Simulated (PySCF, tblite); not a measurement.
# C3H12ClNSi4: geometry, infrared bands and NMR shifts

What infrared bands and NMR shifts should C3H12ClNSi4 (`C#C[Si@H](C[SiH3])N([SiH3])[SiH2]Cl`) show?

Computed with tblite 0.8.0 and PySCF 2.14.0, with density-fitted response routines of our own, on a single molecule in the gas phase. Atoms are numbered from 0 throughout.

## Step 1: The starting structure

21 atoms, charge 0, multiplicity 1; geometry from: force field or distance geometry start.

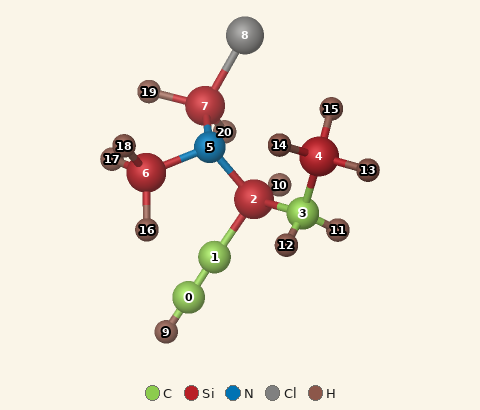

The starting geometry (carbon green, silicon red, nitrogen blue, chlorine grey, hydrogen brown), atoms numbered.

## Step 2: Relaxing the molecule with GFN2-xTB

What the job is given:

```
{"job": {"kind": "relax", "xc": "GFN2-xTB", "basis": "xTB"}, "charge": 0, "multiplicity": 1}
C      0.371700    -3.200600    -0.978500
C      0.374600    -1.969900    -0.903800
Si     0.443500    -0.164300    -0.774900
C      2.113200     0.341500    -0.154200
Si     2.109000     1.852700     0.911300
N     -0.904500     0.331300     0.299000
Si    -1.578800    -1.085900     1.145900
Si    -2.172500     1.030000    -0.729100
Cl    -2.230700     3.112000    -0.466900
H      0.354500    -4.261100    -1.060700
H      0.161900     0.405600    -2.123900
H      2.772800     0.448000    -1.043900
H      2.525100    -0.517500     0.440300
H      3.523700     2.320600     1.015000
H      1.669800     1.607500     2.304100
H      1.354700     2.973600     0.328900
H     -0.706600    -2.265000     1.042100
H     -2.902000    -1.379000     0.525600
H     -1.838000    -0.745900     2.574800
H     -3.475300     0.516400    -0.228700
H     -1.975000     0.666900    -2.123000
```

On the command line:

```console
OMP_NUM_THREADS=1 python probes_run.py task.json out
```

One launch serves the whole session: the jobs run in the order shown.

**Question.** This job is followed by: GFN2-xTB harmonic vibrations, gas phase; GIAO PBE0/pcSseg-1 NMR shielding, non-relativistic, gas phase. What will the session give for the following? strongest single infrared mode (GFN2-xTB); zero-point energy (GFN2-xTB); ¹³C shifts against TMS (PBE0/pcSseg-1); ¹H shifts against TMS (PBE0/pcSseg-1, means over atoms taken as alike); ²⁹Si shifts against TMS (PBE0/pcSseg-1); ¹⁵N shifts against NH3 (PBE0/pcSseg-1); ³⁵Cl shifts against HCl (PBE0/pcSseg-1); surface potential, least and greatest.

The runs gave:

| quantity | value |
| --- | --- |
| strongest single infrared mode (GFN2-xTB) | 994 cm⁻¹, 613 km/mol |
| zero-point energy (GFN2-xTB) | 79.5 kcal/mol |
| ¹³C shifts against TMS (PBE0/pcSseg-1) | 102.2, 91.2, -3.6 ppm |
| ¹H shifts against TMS (PBE0/pcSseg-1, means over atoms taken as alike) | 5.35, 5.33, 5.10, 4.85, 4.14, 2.00, 0.43, -0.07 ppm |
| ²⁹Si shifts against TMS (PBE0/pcSseg-1) | -16.2, -27.2, -54.0, -74.7 ppm |
| ¹⁵N shifts against NH3 (PBE0/pcSseg-1) | 38.8 ppm |
| ³⁵Cl shifts against HCl (PBE0/pcSseg-1) | 42 ppm |
| surface potential, least and greatest | -0.67 V and 1.47 V |

The optimisation took 194 steps and gained 1.337 eV; among the close pairs (by a distance rule), Si7–Cl8 changed most, from 2.099 to 2.007 Å. No mode is imaginary among the 57: a minimum at this level. The strongest single mode, at 994 cm⁻¹, moves mainly N5. GFN2-xTB is a fitted tight-binding method: band positions and strengths are rough. Its intensities can rank the bands wrongly. At PBE0/pcSseg-1: The widest tensor belongs to C1: span 298 ppm, with a paramagnetic part of -166 ppm. By nearest atom (PBE0/pcSseg-1), the HOMO sits on N5 51 %; H18 9 % and the LUMO on C0, C1 about 16 % each; Si2 12 %.

Wall-clock times with 21 atoms in the input: PBE0/pcSseg-1 NMR shielding in PySCF, 2.3 min, on one thread of Arm Neoverse N1. The hosts were shared with other jobs.
